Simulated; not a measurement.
# TiRu4: the cost of one run

Computed with an electronic-structure code (DFT PBE, scalar-relativistic, plane waves, PAW, unless a step names another level, unless a step's input says otherwise).

1 further run of the same task is left out (it didn't finish). Runs told in other sessions of the task aren't counted.

## Step 1: Starting point

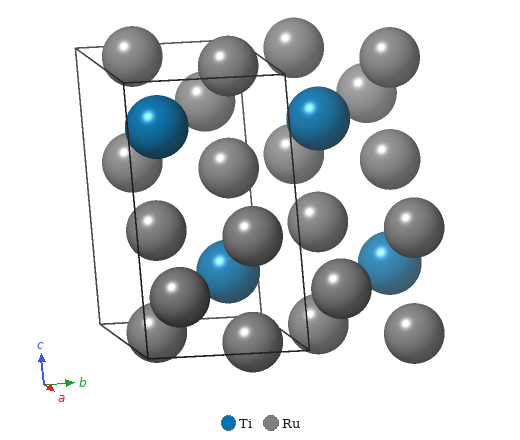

The starting structure, seen slightly off an axis (titanium blue, ruthenium grey). 1×2×1 cells are drawn.

As a file:

```cif
data_structure
_symmetry_space_group_name_H-M 'P 1'
_symmetry_Int_Tables_number 1
_cell_length_a 4.7716
_cell_length_b 4.3493
_cell_length_c 7.2696
_cell_angle_alpha 90.000
_cell_angle_beta 109.689
_cell_angle_gamma 90.000
_cell_volume 142.05
loop_
_atom_site_label
_atom_site_type_symbol
_atom_site_fract_x
_atom_site_fract_y
_atom_site_fract_z
_atom_site_occupancy
Ti1 Ti 0.24895 0.75000 0.19902 1
Ti2 Ti 0.75105 0.25000 0.80098 1
Ru1 Ru 0.53660 0.25000 0.39914 1
Ru2 Ru 0.46340 0.75000 0.60086 1
Ru3 Ru 0.34524 0.25000 0.00553 1
Ru4 Ru 0.07021 0.75000 0.79305 1
Ru5 Ru 0.13762 0.25000 0.59604 1
Ru6 Ru 0.92979 0.25000 0.20695 1
Ru7 Ru 0.86238 0.75000 0.40396 1
Ru8 Ru 0.65476 0.75000 0.99447 1
```

It came out lowest among 13 distinct ends of the trial cells. At a tolerance of 0.05 Å it has space group P2_1/m (No. 11).

## Step 2: A stricter relaxation, on the response runs' mesh and smearing

The input, input.yaml:

```yaml
crystal:
  lattice:
    - [4.7715603382, 0.0, -0.0057506282]
    - [0.0, 4.3493394644, 0.0]
    - [-2.4409580797, 0.0, 6.8474890836]
  atoms:
    - { symbol: Ti, position: [0.2489467636, 0.75, 0.199022617] }
    - { symbol: Ti, position: [0.7510532364, 0.25, 0.800977383] }
    - { symbol: Ru, position: [0.5366001158, 0.25, 0.399135515] }
    - { symbol: Ru, position: [0.4633998842, 0.75, 0.600864485] }
    - { symbol: Ru, position: [0.34524268, 0.25, 0.0055295896] }
    - { symbol: Ru, position: [0.0702105128, 0.75, 0.7930521071] }
    - { symbol: Ru, position: [0.1376213307, 0.25, 0.596035654] }
    - { symbol: Ru, position: [0.9297894872, 0.25, 0.2069478929] }
    - { symbol: Ru, position: [0.8623786693, 0.75, 0.403964346] }
    - { symbol: Ru, position: [0.65475732, 0.75, 0.9944704104] }
basis:
  ecutwfc: 420
kpoints:
  mp_grid: { grid: [8, 8, 6] }
hamiltonian:
  xc: pbe
scf:
  occupations: { method: gaussian, width: 0.1 }
output:
  forces: true
  stress: true
  eigenvalues: true
relax:
  adjacent_minimum: "off"
  f_tol: 0.001
  max_steps: 60
  cell: { stress_tol: 0.01 }
```

Run with:

```sh
> dft run input.yaml --threads 3 --pin off --max-ram 7680MiB --backend cpu --events-out ev --progress --plain --runs-dir out
```

Q: Estimate wall time and peak memory on 3 threads of Intel Xeon Platinum 8488C (Sapphire Rapids), shared host.

About 89 s, with a peak of 1.4 GiB.
